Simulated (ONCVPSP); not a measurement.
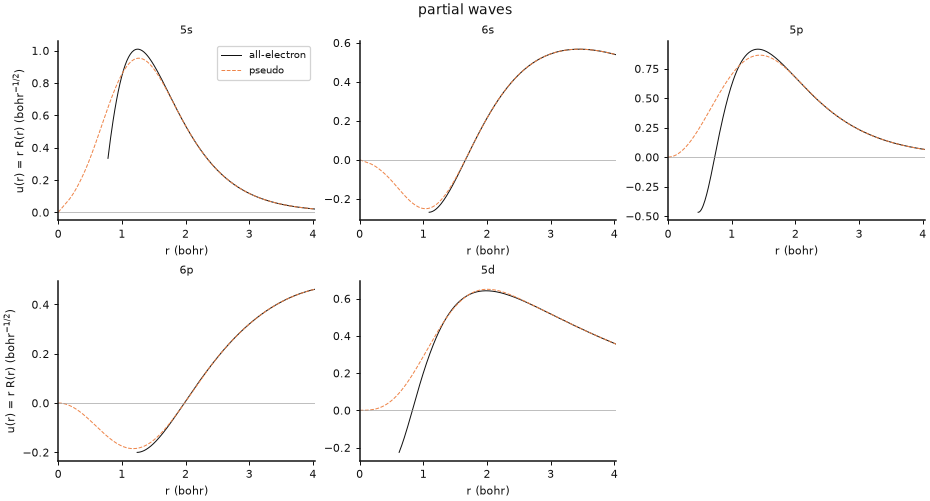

Figure 1. All-electron valence functions (solid) with their pseudo partners (dashed). The innermost oscillations of some all-electron curves aren't drawn. Reference configuration 5s2 5p6 5d1 6s1 6p1.

- Matching radii: 5s at 2.00 bohr; 6s at 2.00 bohr; 5p at 2.90 bohr; 6p at 2.90 bohr; 5d at 3.10 bohr. The curves merge smoothly, so the plot gives these only roughly.
- Nodes of the pseudo-waves: 5s has no node; 6s has a node at about 1.7 bohr; 5p has no node; 6p has a node at about 2.0 bohr; 5d has no node. A node in 6s and 6p is expected, since a lower shell of the same l is also in the valence and the two must stay orthogonal.
- Cutoffs needed: 13 Ha (loose) and 15 Ha (tight), as the cutoffs at which the residual kinetic energy of the hardest occupied pseudo-wave falls to 1 and 0.1 mHa per electron. The potential isn't sound: its ghost test gives GHOST(-) flagged for s at -10.2 eV; no localised positive-energy state flagged (flags above 300 eV left out).

**Pseudopotential generation, with input and output: Sm**

Samarium (Sm, Z = 62), core [Kr] 4d10 4f5, reference valence 5s2 5p6 5d1 6s1 6p1, valence charge 11. Computed at this level: ONCV potential, PBE, scalar-relativistic, made with ONCVPSP 4.0.1.

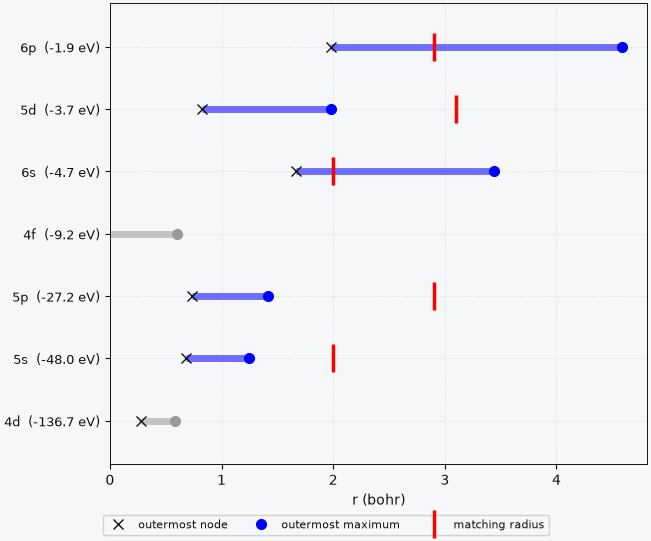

Figure 2. Outer shells of the all-electron reference atom: each bar runs from the outermost node (or the nucleus) to the outermost maximum of u(r); the tick is the radius chosen for the pseudo-wave. Shells without a tick have no pseudo-wave of their own. Levels, nodes and maxima are from ld1.x, scalar-relativistic.

- Radii against the shells: 5s: 2.00 bohr, outside the maximum; 5p: 2.90 bohr, outside the maximum; 6s: 2.00 bohr, between node and maximum; 5d: 3.10 bohr, outside the maximum; 6p: 2.90 bohr, between node and maximum.

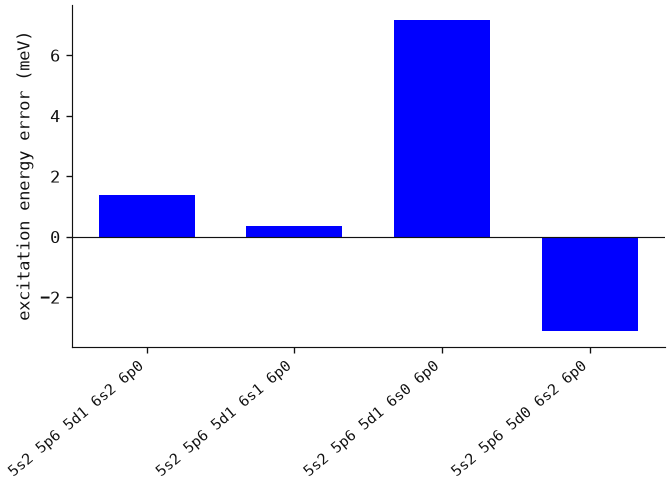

Figure 3. Errors, all-electron minus pseudo, of the energies of valence configurations relative to the unpolarised reference 5s2 5p6 5d1 6s1 6p1.

- Worst configuration: 5s2 5p6 5d1 6s0 6p0 (charge +2): the error is +7.2 meV on an all-electron energy of +15.50 eV relative to the reference, or 0.046 %.
- Errors in meV: 5s2 5p6 5d1 6s2 6p0: +1.4; 5s2 5p6 5d1 6s1 6p0: +0.3; 5s2 5p6 5d1 6s0 6p0: +7.2; 5s2 5p6 5d0 6s2 6p0: -3.1.

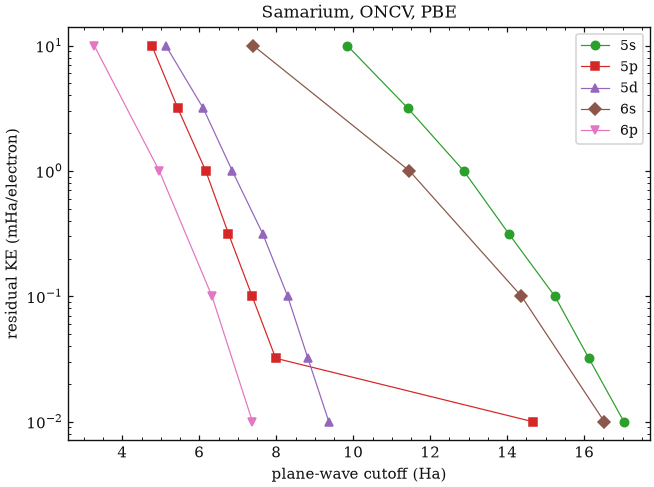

Figure 4. Residual kinetic energy of the pseudo-waves (the first of each channel, and further valence shells) beyond the plane-wave cutoff, as the generator prints it.

- Cutoffs for 1 mHa per electron: 5s: 13 Ha; 6s: 11 Ha; 5d: 6.9 Ha; 5p: 6.2 Ha; 6p: 5.0 Ha.
- Cutoffs for the occupied states: 13 Ha for 1 mHa and 15 Ha for 0.1 mHa per electron. The first is set by 5s.

These pictures come from the run below.

Input file:
```
# ATOM AND REFERENCE CONFIGURATION
# atsym  z   nc   nv     iexc    psfile
  Sm 62.00   10    5        4      upf
#
#   n    l    f
    1    0    2.00
    2    0    2.00
    2    1    6.00
    3    0    2.00
    3    1    6.00
    3    2   10.00
    4    0    2.00
    4    1    6.00
    4    2   10.00
    4    3    5.00
    5    0    2.00
    5    1    6.00
    5    2    1.00
    6    0    1.00
    6    1    1.00
#
# PSEUDOPOTENTIAL AND OPTIMIZATION
# lmax
    2
#
#   l,   rc,      ep,       ncon, nbas, qcut
    0    2.00    0.00    3    7    6.10
    1    2.90    0.00    4    7    3.90
    2    3.10    0.00    4    9    4.60
#
# LOCAL POTENTIAL
# lloc, lpopt,  rc(5),   dvloc0
    4    5    1.25    0.00
#
# VANDERBILT-KLEINMAN-BYLANDER PROJECTORs
# l, nproj, debl
    0    2    2.10
    1    2    3.80
    2    2    2.00
#
# MODEL CORE CHARGE
# icmod, fcfact, rcfact
    3    3.00    1.10
#
# LOG DERIVATIVE ANALYSIS
# epsh1, epsh2, depsh
   -3.00    5.00    0.02
#
# OUTPUT GRID
# rlmax, drl
    6.00    0.01
#
# TEST CONFIGURATIONS
# ncnf
    4
# nvcnf
#   n    l    f
    5
    5    0    2.00
    5    1    6.00
    5    2    1.00
    6    0    2.00
    6    1    0.00
#
    5
    5    0    2.00
    5    1    6.00
    5    2    1.00
    6    0    1.00
    6    1    0.00
#
    5
    5    0    2.00
    5    1    6.00
    5    2    1.00
    6    0    0.00
    6    1    0.00
#
    5
    5    0    2.00
    5    1    6.00
    5    2    0.00
    6    0    2.00
    6    1    0.00
#
```

Command:
```bash
oncvpsp.x < Sm.dat > Sm.out
```

Log (extracts):
```
ONCVPSP  (Optimized Norm-Conservinng Vanderbilt PSeudopotential)
scalar-relativistic version 4.0.1

#   n    l    f        energy (Ha)
    1    0    2.00    -1.7157393E+03
    2    0    2.00    -2.8061320E+02
    2    1    6.00    -2.5032946E+02
    3    0    2.00    -6.1739524E+01
    3    1    6.00    -5.2274458E+01
    3    2   10.00    -3.9465283E+01
    4    0    2.00    -1.2510065E+01
    4    1    6.00    -9.3946252E+00
    4    2   10.00    -5.0232892E+00
    4    3    5.00    -3.3812111E-01
    5    0    2.00    -1.7628091E+00
    5    1    6.00    -1.0008467E+00
    5    2    1.00    -1.3687812E-01
    6    0    1.00    -1.7244051E-01
    6    1    1.00    -6.9754159E-02

Reference configufation results
  iterations    30
  all-electron total energy (Ha)   -1.04270038D+04

Begin loop to  construct optimized pseudo wave functions
and semi-local pseudopoentials for all angular momenta

Calculating optimized projector #   1

 for l=   0

    Fraction of norm inside rc  0.903626
    Optimizing pswf for qcut=   6.09 a_B^-1,  ecut=  18.57 Ha
    Residual kinetic energy error=  1.93D-06 Ha

    Energy error per electron        Cutoff
         Ha          eV             Ha
         0.01000     0.27211        9.84
         0.00100     0.02721       12.87
         0.00010     0.00272       15.24
         0.00001     0.00027       17.03

Calculating optimized projector #   2

 for l=   0

    Fraction of norm inside rc  0.048433
    Optimizing pswf for qcut=   6.09 a_B^-1,  ecut=  18.57 Ha
    Residual kinetic energy error=  9.62D-07 Ha

    Energy error per electron        Cutoff
         Ha          eV             Ha
         0.01000     0.27211        7.40
         0.00100     0.02721       11.46
         0.00010     0.00272       14.37
         0.00001     0.00027       16.52

Calculating optimized projector #   1

 for l=   1

    Fraction of norm inside rc  0.972554
    Optimizing pswf for qcut=   3.90 a_B^-1,  ecut=   7.62 Ha
    Residual kinetic energy error=  4.81D-05 Ha

    Energy error per electron        Cutoff
         Ha          eV             Ha
         0.01000     0.27211        4.77
         0.00100     0.02721        6.17
         0.00010     0.00272        7.37
         0.00001     0.00027       14.66

Calculating optimized projector #   2

 for l=   1

    Fraction of norm inside rc  0.060042
    Optimizing pswf for qcut=   3.90 a_B^-1,  ecut=   7.62 Ha
    Residual kinetic energy error=  5.67D-06 Ha

    Energy error per electron        Cutoff
         Ha          eV             Ha
         0.01000     0.27211        3.27
         0.00100     0.02721        4.96
         0.00010     0.00272        6.33
         0.00001     0.00027        7.38

   Wellstate for l =  2  n =  8
     eigenvalue =   1.8631
     asymptotic potential =   2.3631
     half-point radius =  5.9003

Calculating optimized projector #   1

 for l=   2

    Fraction of norm inside rc  0.687386
    Optimizing pswf for qcut=   4.60 a_B^-1,  ecut=  10.57 Ha
    Residual kinetic energy error=  9.04D-07 Ha

    Energy error per electron        Cutoff
         Ha          eV             Ha
         0.01000     0.27211        5.13
         0.00100     0.02721        6.86
         0.00010     0.00272        8.30
         0.00001     0.00027        9.36

Calculating optimized projector #   2

 for l=   2

    Fraction of norm inside rc  0.210193
    Optimizing pswf for qcut=   4.60 a_B^-1,  ecut=  10.57 Ha
    Residual kinetic energy error=  2.05D-05 Ha

    Energy error per electron        Cutoff
         Ha          eV             Ha
         0.01000     0.27211        6.69
         0.00100     0.02721        8.44
         0.00010     0.00272        9.72
         0.00001     0.00027       12.42

Construct Vanderbilt / Kleinmman-Bylander projectors

B matrix Hermiticity error, ll=   0
   1   2    1.3007E-04

  Orthonormal projector coefficients  1.0800E+01  1.1707E+00

B matrix Hermiticity error, ll=   1
   1   2    4.3683E-05

  Orthonormal projector coefficients  6.5623E+00  6.2863E-01

B matrix Hermiticity error, ll=   2
   1   2    7.9690E-05

  Orthonormal projector coefficients  3.9684E+01  1.7734E+00

Model core correction analysis
  based on d2Exc/dn_idn_j

d2excae - all-electron derivatives

   -2.625170D-02   -2.299832D-02   -9.345056D-03   -1.767758D-03
   -8.996334D-04
   -2.299829D-02   -2.322652D-02   -1.320539D-02   -2.943496D-03
   -9.876771D-04
   -9.344758D-03   -1.320517D-02   -1.894078D-02   -1.513759D-02
   -7.945869D-03
   -1.767209D-03   -2.942400D-03   -1.513517D-02   -2.567568D-02
   -1.958819D-02
   -8.995612D-04   -9.873319D-04   -7.939690D-03   -1.957770D-02
   -2.435793D-02

d2excps - pseudofunction derivatives with no core correction

   -3.710058D-02   -3.023318D-02   -1.092716D-02   -2.722145D-03
   -1.335311D-03
   -3.023412D-02   -2.777091D-02   -1.454154D-02   -3.697606D-03
   -1.253423D-03
   -1.092693D-02   -1.454123D-02   -2.029239D-02   -1.566242D-02
   -8.053455D-03
   -2.721699D-03   -3.696432D-03   -1.565981D-02   -2.620646D-02
   -1.977851D-02
   -1.335340D-03   -1.253099D-03   -8.047211D-03   -1.976796D-02
   -2.444550D-02

rms 2nd derivative error    3.211662E-03

rmatch, rhocmatch    1.1507    4.4514

Teter function model core charge with specified parameters

d2excps - pseudofunction derivatives with core correction

   -3.214335D-02   -2.716880D-02   -1.063922D-02   -2.236141D-03
   -1.115877D-03
   -2.716923D-02   -2.592668D-02   -1.441794D-02   -3.381157D-03
   -1.114984D-03
   -1.063894D-02   -1.441767D-02   -2.033612D-02   -1.561701D-02
   -8.037356D-03
   -2.235587D-03   -3.379949D-03   -1.561441D-02   -2.616229D-02
   -1.975758D-02
   -1.115853D-03   -1.114648D-03   -8.031114D-03   -1.974702D-02
   -2.443591D-02

rms 2nd derivative error    1.862832E-03

Pseudoatom total energy  -35.582901

Diagnostic tests using Vanderbilt-Kleinman-Bylander pseudopotentials
  1 or more projectors used as specified by nproj input data

   l    rcore       rmatch      e in        delta e   norm test  slope test

   0   2.0071705   2.0681126  -1.7628091   0.0000055   1.0001117   1.0001144
   0   2.0071705   2.0681126  -0.1724405   0.0000033   1.0000364   1.0000176

   1   2.9084331   2.9967394  -1.0008467   0.0000003   1.0000866   1.0000829
   1   2.9084331   2.9967394  -0.0697542   0.0000005   1.0000139   1.0000114

   2   3.1062533   3.2005658  -0.1368781   0.0000001   1.0000186   1.0000223
   2   3.1062533   3.2005658   1.8631219   0.0000095   1.0001312   1.0001312

 Testing for bound ghosts
   n   l    E NL Schr. Eq   E Basis Diag.   E Cutoff

   1   0       -1.762804       -1.762809     47.13
       0                       -0.374697     47.13  WARNING - GHOST(-)
   2   0       -0.172437       -0.123299     47.13

   2   1       -1.000846       -1.000842     26.61
   3   1       -0.069754       -0.051979     26.61

   3   2       -0.136878       -0.136436     45.94

 Testing for highly-localized positive-energy ghosts
       l    <radius>/rc     E Basis Diag.   E Cutoff

       2        0.446200       44.093735     45.94  WARNING - GHOST(+)

Test configuration 0

   n   l     f        eae           eps        diff
   1   0  2.0000-1715.73934097
   2   0  2.0000 -280.61320103
   2   1  6.0000 -250.32946121
   3   0  2.0000  -61.73952405
   3   1  6.0000  -52.27445815
   3   2 10.0000  -39.46528271
   4   0  2.0000  -12.51006512
   4   1  6.0000   -9.39462518
   4   2 10.0000   -5.02328915
   4   3  5.0000   -0.33812111
   5   0  2.0000   -1.76280914   -1.76280360    5.55D-06
   5   1  6.0000   -1.00084671   -1.00084644    2.66D-07
   5   2  1.0000   -0.13687812   -0.13687805    6.70D-08
   6   0  1.0000   -0.17244051   -0.17243726    3.25D-06
   6   1  1.0000   -0.06975416   -0.06975362    5.43D-07

    Total energies and differences
      AE_ref= -1.04270038D+04  AE_tst= -1.04270038D+04  dif=  0.00D+00
      PS_ref= -3.55829007D+01  PS_tst= -3.55829007D+01  dif= -7.11D-15
      PSP excitation error=  7.11D-15

Test configuration 1

   n   l     f        eae           eps        diff
   1   0  2.0000-1715.69330056
   2   0  2.0000 -280.56758622
   2   1  6.0000 -250.28385115
   3   0  2.0000  -61.69398661
   3   1  6.0000  -52.22892103
   3   2 10.0000  -39.41974376
   4   0  2.0000  -12.46439846
   4   1  6.0000   -9.34895176
   4   2 10.0000   -4.97762645
   4   3  5.0000   -0.29255221
   5   0  2.0000   -1.71680956   -1.71588945    9.20D-04
   5   1  6.0000   -0.95536575   -0.95469978    6.66D-04
   5   2  1.0000   -0.10073135   -0.10060878    1.23D-04
   6   0  2.0000   -0.14681279   -0.14683232   -1.95D-05

    Total energies and differences
      AE_ref= -1.04270038D+04  AE_tst= -1.04271040D+04  dif= -1.00D-01
      PS_ref= -3.55829007D+01  PS_tst= -3.56831585D+01  dif= -1.00D-01
      PSP excitation error=  5.06D-05

Test configuration 2

   n   l     f        eae           eps        diff
   1   0  2.0000-1715.92288442
   2   0  2.0000 -280.79608143
   2   1  6.0000 -250.51241267
   3   0  2.0000  -61.92216674
   3   1  6.0000  -52.45710917
   3   2 10.0000  -39.64792325
   4   0  2.0000  -12.69263023
   4   1  6.0000   -9.57719104
   4   2 10.0000   -5.20582604
   4   3  5.0000   -0.52050969
   5   0  2.0000   -1.94494599   -1.94547982   -5.34D-04
   5   1  6.0000   -1.18314172   -1.18357512   -4.33D-04
   5   2  1.0000   -0.31269958   -0.31280988   -1.10D-04
   6   0  1.0000   -0.33144086   -0.33132199    1.19D-04

    Total energies and differences
      AE_ref= -1.04270038D+04  AE_tst= -1.04268668D+04  dif=  1.37D-01
      PS_ref= -3.55829007D+01  PS_tst= -3.54459300D+01  dif=  1.37D-01
      PSP excitation error=  1.28D-05

Test configuration 3

   n   l     f        eae           eps        diff
   1   0  2.0000-1716.19282867
   2   0  2.0000 -281.06441068
   2   1  6.0000 -250.78085180
   3   0  2.0000  -62.18967315
   3   1  6.0000  -52.72463206
   3   2 10.0000  -39.91548447
   4   0  2.0000  -12.96019561
   4   1  6.0000   -9.84479049
   4   2 10.0000   -5.47340599
   4   3  5.0000   -0.78742195
   5   0  2.0000   -2.21177673   -2.21486461   -3.09D-03
   5   1  6.0000   -1.44807395   -1.45038619   -2.31D-03
   5   2  1.0000   -0.55638218   -0.55684666   -4.64D-04

    Total energies and differences
      AE_ref= -1.04270038D+04  AE_tst= -1.04264343D+04  dif=  5.70D-01
      PS_ref= -3.55829007D+01  PS_tst= -3.50136483D+01  dif=  5.69D-01
      PSP excitation error=  2.63D-04

Test configuration 4

   n   l     f        eae           eps        diff
   1   0  2.0000-1716.00682089
   2   0  2.0000 -280.88368722
   2   1  6.0000 -250.59993339
   3   0  2.0000  -62.00756516
   3   1  6.0000  -52.54252761
   3   2 10.0000  -39.73382585
   4   0  2.0000  -12.77797335
   4   1  6.0000   -9.66278719
   4   2 10.0000   -5.29202078
   4   3  5.0000   -0.60589143
   5   0  2.0000   -2.02966084   -2.03141892   -1.76D-03
   5   1  6.0000   -1.26148520   -1.26300123   -1.52D-03
   6   0  2.0000   -0.36567146   -0.36611129   -4.40D-04

    Total energies and differences
      AE_ref= -1.04270038D+04  AE_tst= -1.04268754D+04  dif=  1.28D-01
      PS_ref= -3.55829007D+01  PS_tst= -3.54544126D+01  dif=  1.28D-01
      PSP excitation error= -1.15D-04
```

Summary:

- outcome: generated, with a ghost state
- cutoffs needed: 13 Ha and 15 Ha (the cutoffs at which the residual kinetic energy of the hardest occupied pseudo-wave falls to 1 and 0.1 mHa per electron)
- ghost test: GHOST(-) flagged for s at -10.2 eV; no localised positive-energy state flagged (flags above 300 eV left out)
- largest excitation error: +7.2 meV (all-electron minus pseudo) for 5s2 5p6 5d1 6s0 6p0, out of 4 test configurations
- rms error of d²Exc/dni dnj: 3.21 mHa without and 1.86 mHa with the model core
- range over which the phases arctan(r R′/R) at the test radius agree within 0.05 rad (a looser test near the poles than one of phase shifts): p: up to about 2.5 Ha; d: up to about 3.7 Ha; s: not judged, the stored energies step over a narrow level; f: not judged, local potential alone
- hardware: 1 CPU thread, shared host
- wall time: 18 s (CPU time 11 s; the host was busy)

Remarks:

The potential has a bound ghost state, so it can't be used as it stands. The open f shell is frozen into the core, so the potential fits one valence alone and carries no f magnetism.
